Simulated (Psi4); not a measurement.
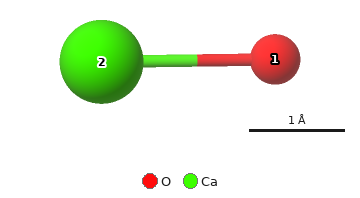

**Figure 1.** The structure as given in the input (ball-and-stick view, seen at a tilt; atoms are numbered from 1 in the order of the input). Sticks mark near contacts.

**Run report: CaO, excited-state calculation**

The run: excited-state calculation of CaO (Calcium monoxide). Method and program: TDDFT (wB97X)/6-31G*, RKS (Psi4 1.11).

The geometry comes from this level: GFN2-xTB.

**Input (input.dat)**
```python
memory 1.6 GB

molecule mol {
  0 1
  O      0.000000     0.000000     0.000000
  Ca     0.000000     0.000000     1.845680
  symmetry c1
}

set {
  basis                6-31G*
  reference            rks
  puream               true
  scf_type             pk
  dft_radial_points    99
  dft_spherical_points 590
  save_jk              true
}

from psi4.driver.procrouting.response.scf_response import tdscf_excitations
energy_value, wavefunction = energy("wb97x", return_wfn=True)
states = tdscf_excitations(wavefunction, states=3, tda=False)
```

Machine: 1 thread of Intel Xeon @ 2.90GHz (Ice Lake), 16 GiB of memory available, shared host.

Run as:
```bash
psi4 input.dat output.dat -n 1
```

**Output**
```
Psi4 1.11 release

   => Loading Basis Set <=

    Name: 6-31G*
    Role: ORBITAL
    Keyword: BASIS

         ---------------------------------------------------------
                                   SCF
                              RKS Reference
                        1 Threads,   1525 MiB Core
         ---------------------------------------------------------

  ==> Geometry <==

    Molecular point group: c1
    Full point group: C_inf_v

    Geometry (in Angstrom), charge = 0, multiplicity = 1:

       Center              X                  Y                   Z               Mass
    ------------   -----------------  -----------------  -----------------  -----------------
         O            0.000000000000     0.000000000000    -1.318110127818    15.994914619570
         CA           0.000000000000     0.000000000000     0.527569872182    39.962590863000

  Running in c1 symmetry.

  Rotational constants: A = ************  B =      0.43322  C =      0.43322 [cm^-1]
  Rotational constants: A = ************  B =  12987.54813  C =  12987.54813 [MHz]
  Nuclear repulsion =   45.873799199861296

  Charge       = 0
  Multiplicity = 1
  Electrons    = 28
  Nalpha       = 14
  Nbeta        = 14

  ==> Algorithm <==

  SCF Algorithm Type is PK.
  DIIS enabled.
  MOM disabled.
  Fractional occupation disabled.
  Guess Type is SAD.
  Energy threshold   = 1.00e-06
  Density threshold  = 1.00e-06
  Integral threshold = 1.00e-12

  ==> Primary Basis <==

  Basis Set: 6-31G*
    Blend: 6-31G*
    Number of shells: 16
    Number of basis functions: 36
    Number of Cartesian functions: 38
    Spherical Harmonics?: true
    Max angular momentum: 2

  ==> DFT Potential <==

   => LibXC <=

    Version 7.1.2

   => Composite Functional: WB97X <=

    wB97X Hyb-GGA Exchange-Correlation Functional

    Deriv               =              1
    GGA                 =           TRUE
    Meta                =          FALSE

    Exchange Hybrid     =           TRUE
    MP2 Hybrid          =          FALSE

   => Exchange-Correlation Functionals <=

    1.0000   wB97X range-separated functional

   => Exact (HF) Exchange <=

    0.8423            HF,LR [omega = 0.3000]
    0.1577               HF

   => LibXC Density Thresholds  <==

    XC_HYB_GGA_XC_WB97X:  1.00E-14

   => Molecular Quadrature <=

    Radial Scheme          =       TREUTLER
    Pruning Scheme         =           NONE
    Nuclear Scheme         =       TREUTLER

    Blocking Scheme        =         OCTREE
    BS radius alpha        =              1
    Pruning alpha          =              1
    Radial Points          =             99
    Spherical Points       =            590
    Total Points           =         111449
    Total Blocks           =            940
    Max Points             =            256
    Max Functions          =             36
    Weights Tolerance      =       1.00E-15

  ==> Integral Setup <==

  Using in-core PK algorithm.
   Calculation information:
      Number of atoms:                   2
      Number of AO shells:              16
      Number of primitives:             54
      Number of atomic orbitals:        38
      Number of basis functions:        36

      Integral cutoff                 1.00e-12
      Number of threads:                 1

  Performing in-core PK
  Using 666333 doubles for integral storage.
  We computed 8960 shell quartets total.
  Whereas there are 9316 unique shell quartets.

  Computing range-separated integrals for PK
  We computed 8960 wK shell quartets total.
  Whereas there are 9316 wK unique shell quartets.

  ==> DiskJK: Disk-Based J/K Matrices <==

    J tasked:                  Yes
    K tasked:                  Yes
    wK tasked:                 Yes
    Omega:               3.000E-01
    Memory [MiB]:             1044
    Schwarz Cutoff:          1E-12

  Cached 100.0% of DFT collocation blocks in 0.097 [GiB].

  Minimum eigenvalue in the overlap matrix is 3.9135866508E-02.
  Reciprocal condition number of the overlap matrix is 1.3941583283E-02.
    Using symmetric orthogonalization.

  ==> Pre-Iterations <==

  SCF Guess: Superposition of Atomic Densities via on-the-fly atomic UHF (no occupation information).

   -------------------------
    Irrep   Nso     Nmo
   -------------------------
     A         36      36
   -------------------------
    Total      36      36
   -------------------------

  ==> Iterations <==

                        Total Energy        Delta E     RMS |[F,P]|

   @RKS iter SAD:  -751.72667607468406   -7.51727e+02   0.00000e+00
   @RKS iter   1:  -752.03952961444691   -3.12854e-01   2.96919e-02 ADIIS/DIIS
   @RKS iter   2:  -745.17841159732643    6.86112e+00   5.23515e-02 ADIIS/DIIS
   @RKS iter   3:  -752.50598547943821   -7.32757e+00   7.85418e-03 ADIIS/DIIS
   @RKS iter   4:  -752.59464010557099   -8.86546e-02   2.41033e-03 ADIIS/DIIS
   @RKS iter   5:  -752.59408459051429    5.55515e-04   3.62155e-03 ADIIS/DIIS
   @RKS iter   6:  -752.59681669744725   -2.73211e-03   3.01107e-03 ADIIS/DIIS
   @RKS iter   7:  -752.60312839090318   -6.31169e-03   2.23848e-04 ADIIS/DIIS
   @RKS iter   8:  -752.60316279843721   -3.44075e-05   4.28006e-05 DIIS
   @RKS iter   9:  -752.60317965131787   -1.68529e-05   1.85430e-05 DIIS
   @RKS iter  10:  -752.60318040143522   -7.50117e-07   7.25290e-06 DIIS
   @RKS iter  11:  -752.60318047393207   -7.24968e-08   1.53328e-06 DIIS
   @RKS iter  12:  -752.60318048036402   -6.43195e-09   1.09770e-06 DIIS
   @RKS iter  13:  -752.60318048203749   -1.67347e-09   2.54760e-07 DIIS
  Energy and wave function converged.

  ==> Post-Iterations <==

   Electrons on quadrature grid:
      Ntotal   =   27.9999999338 ; deviation = -6.623e-08

    Orbital Energies [Eh]
    ---------------------

    Doubly Occupied:

       1A   -145.288018     2A    -19.050452     3A    -15.501273
       4A    -12.632456     5A    -12.632456     6A    -12.631884
       7A     -1.931023     8A     -1.206747     9A     -1.196945
      10A     -1.196945    11A     -0.833378    12A     -0.267417
      13A     -0.267417    14A     -0.236900

    Virtual:

      15A     -0.036490    16A      0.038673    17A      0.038673
      18A      0.083439    19A      0.127011    20A      0.190631
      21A      0.190631    22A      0.217758    23A      0.295384
      24A      0.295384    25A      0.373713    26A      0.373713
      27A      0.485544    28A      1.226886    29A      1.229167
      30A      1.229167    31A      1.668213    32A      2.066803
      33A      2.073591    34A      2.073594    35A      2.113190
      36A      2.113190

    Final Occupation by Irrep:
              A
    DOCC [    14 ]
    NA   [    14 ]
    NB   [    14 ]

  @RKS Final Energy:  -752.60318048203749

   => Energetics <=

    Nuclear Repulsion Energy =             45.8737991998612955
    One-Electron Energy =               -1123.9920401070676235
    Two-Electron Energy =                 359.6053995113801989
    DFT Exchange-Correlation Energy =     -34.0903390862113085
    Empirical Dispersion Energy =           0.0000000000000000
    VV10 Nonlocal Energy =                  0.0000000000000000
    Total Energy =                       -752.6031804820374873

Computation Completed

Properties will be evaluated at   0.000000,   0.000000,   0.000000 [a0]

Properties computed using the SCF density matrix

 Multipole Moments:

 ------------------------------------------------------------------------------------
     Multipole            Electronic (a.u.)      Nuclear  (a.u.)        Total (a.u.)
 ------------------------------------------------------------------------------------

 L = 1.  Multiply by 2.5417464519 to convert [e a0] to [Debye]
 Dipole X            :          0.0000039            0.0000000            0.0000039
 Dipole Y            :         -0.0000942            0.0000000           -0.0000942
 Dipole Z            :          2.8668124            0.0123143            2.8791267
 Magnitude           :                                                    2.8791267

 ------------------------------------------------------------------------------------

	total time  =          3 seconds =       0.05 minutes

******************************************************************************************
**********                               WARNING                                **********
**********       The names of excited state variables changed between 1.5       **********
**********     and 1.6. For a quick solution, remove the symmetry specifier     **********
**********   from the variable name. For full details, see 'Notes on Psivars'   **********
**********                        in the documentation.                         **********
******************************************************************************************

         ---------------------------------------------------------
                         TDSCF excitation energies
         ---------------------------------------------------------

  ==> Options <==

     Residual threshold  : 1.0000e-04
     Initial guess       : denominators
     Reference           : RHF
     Solver type         : RPA (Hamiltonian)

  ==> Requested Excitations <==

      3 singlet states with A symmetry

  ==> Seeking the lowest 3 singlet states with A symmetry

                        Generalized Hamiltonian Solver

  ==> Options <==

    Max number of iterations        = 60
    Eigenvector tolerance           = 1.0000e-04
    Max number of expansion vectors = 600

  => Iterations <=
                              Max[D[value]]     Max[|R|]   # vectors
  HamiltonianSolver iter   1:   8.78731e-02  2.08402e-01     12
  HamiltonianSolver iter   2:   1.61446e-02  5.63139e-02     18
  HamiltonianSolver iter   3:   8.13696e-04  6.01278e-03     24
  HamiltonianSolver iter   4:   8.57707e-06  8.80074e-04     30
  HamiltonianSolver iter   5:   1.40348e-07  1.78113e-04     36
  HamiltonianSolver iter   6:   5.16942e-09  5.84024e-05     38      Converged

******************************************************************************************
**********                               WARNING                                **********
**********  Length-gauge rotatory strengths are **NOT** gauge-origin invariant  **********
******************************************************************************************

                                    Excitation Energy         Total Energy        Oscillator Strength             Rotatory Strength
     #   Sym: GS->ES (Trans)        au              eV              au          au (length)    au (velocity)    au (length)    au (velocity)
    ---- -------------------- --------------- --------------- --------------- --------------- --------------- --------------- ---------------
     1        A->A (1 A)       0.03692         1.00465        -752.56626       0.0071          0.0014          0.0000          0.0000
     2        A->A (1 A)       0.03692         1.00465        -752.56626       0.0071          0.0014         -0.0000         -0.0000
     3        A->A (1 A)       0.07091         1.92945        -752.53227       0.1044          0.1123          0.0000          0.0000

Contributing excitations and de-excitations
Only contributions with abs(coeff) > 1.00e-01 will be printed:

Excited State    1 (1 A):   0.03692 au   1234.10 nm f = 0.0071
  Sums of squares: Xssq =  1.019980e+00; Yssq =  1.997988e-02; Xssq - Yssq =  1.000000e+00
     13a  ->  15a    -0.979059 (95.856%)
     13a  ->  18a    -0.177767 ( 3.160%)
     13a  ->  19a     0.144831 ( 2.098%)
     13a  <-  15a     0.117704 ( 1.385%)

Excited State    2 (1 A):   0.03692 au   1234.10 nm f = 0.0071
  Sums of squares: Xssq =  1.019980e+00; Yssq =  1.997988e-02; Xssq - Yssq =  1.000000e+00
     12a  ->  15a     0.979059 (95.856%)
     12a  ->  18a     0.177767 ( 3.160%)
     12a  ->  19a    -0.144831 ( 2.098%)
     12a  <-  15a    -0.117704 ( 1.385%)

Excited State    3 (1 A):   0.07091 au   642.59 nm f = 0.1044
  Sums of squares: Xssq =  1.072498e+00; Yssq =  7.249762e-02; Xssq - Yssq =  1.000000e+00
     12a  ->  16a    -0.197357 ( 3.895%)
     13a  ->  17a     0.197357 ( 3.895%)
     14a  ->  15a    -0.935982 (87.606%)
     14a  ->  18a    -0.302515 ( 9.152%)
     14a  ->  22a    -0.111468 ( 1.243%)
     14a  <-  15a     0.230169 ( 5.298%)

******************************************************************************************
**********                               WARNING                                **********
**********       The names of excited state variables changed between 1.5       **********
**********     and 1.6. For a quick solution, remove the symmetry specifier     **********
**********   from the variable name. For full details, see 'Notes on Psivars'   **********
**********                        in the documentation.                         **********
******************************************************************************************

    Psi4 run time: 0:00:06.65
```

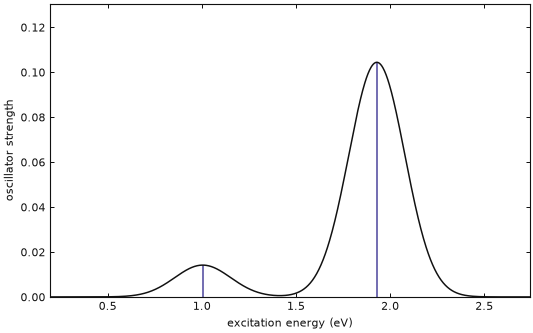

**Figure 2.** Computed excitations as sticks (degenerate states added up, dark ones marked on the axis), with a Gaussian envelope of 0.35 eV full width at half maximum, scaled to the tallest. Of the 3 states the lowest lies at 1.00 eV (f = 0.007); the strongest line is at 1.93 eV, or 643 nm (f = 0.104).

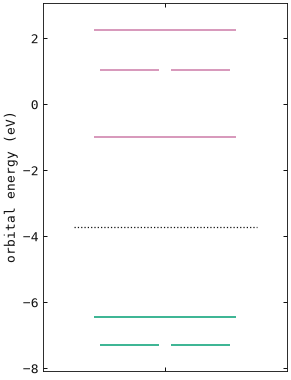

**Figure 3.** Orbital energies near the frontier; the dotted line parts filled from empty levels, and levels within 0.02 eV of each other stand side by side. Highest filled −6.45 eV, lowest empty −0.99 eV, 5.46 eV apart.

**Key numbers**

- outcome: converged
- total energy: −752.603180 hartree
- basis functions: 36
- HOMO: −6.45 eV
- LUMO: −0.99 eV
- dipole moment: 7.32 D
- lowest excitation: 1.00 eV
- wall time: 7.8 s
- peak memory: 0.32 GiB
